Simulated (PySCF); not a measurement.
```xyz
2

Al    0.0000    0.0000   -0.0584
H     0.0000    0.0000    1.5646
```

These are results of PySCF, PBE0/def2-TZVPPD, non-relativistic Hamiltonian with scalar-relativistic core potentials where named, at a bond length of 1.623 Å, not measurements.

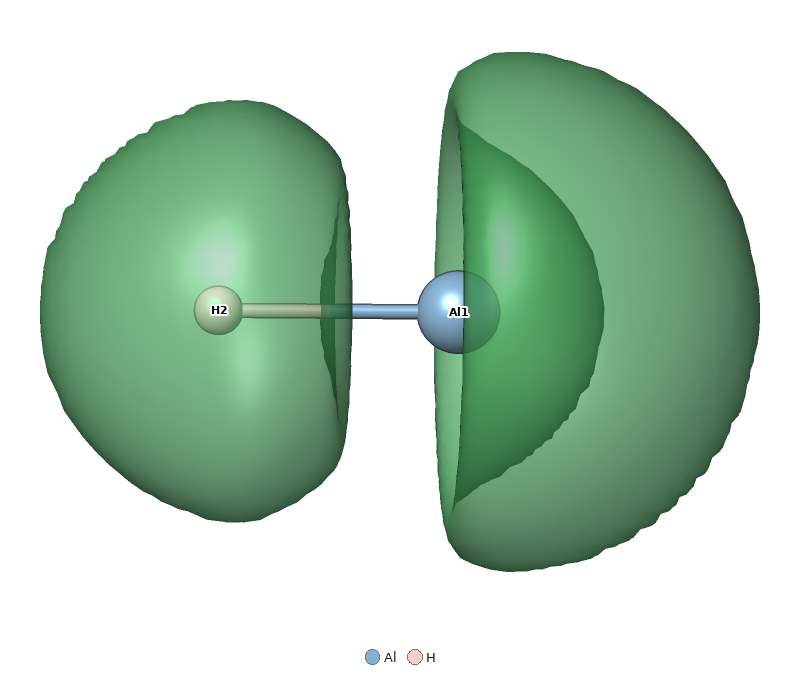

AlH (charge +1, doublet). Isosurface of the ELF at 0.75 (green), seen from one side. Core shells and regions of very low density are left out.

> What do the ELF domains correspond to?

The surface consists of one region around a hydrogen nucleus and one lobe on Al, pointing away from the bonds (non-bonding electrons).

Values along some short contacts:
Al–H (1.62 Å): the ELF climbs to about 1 towards the hydrogen.
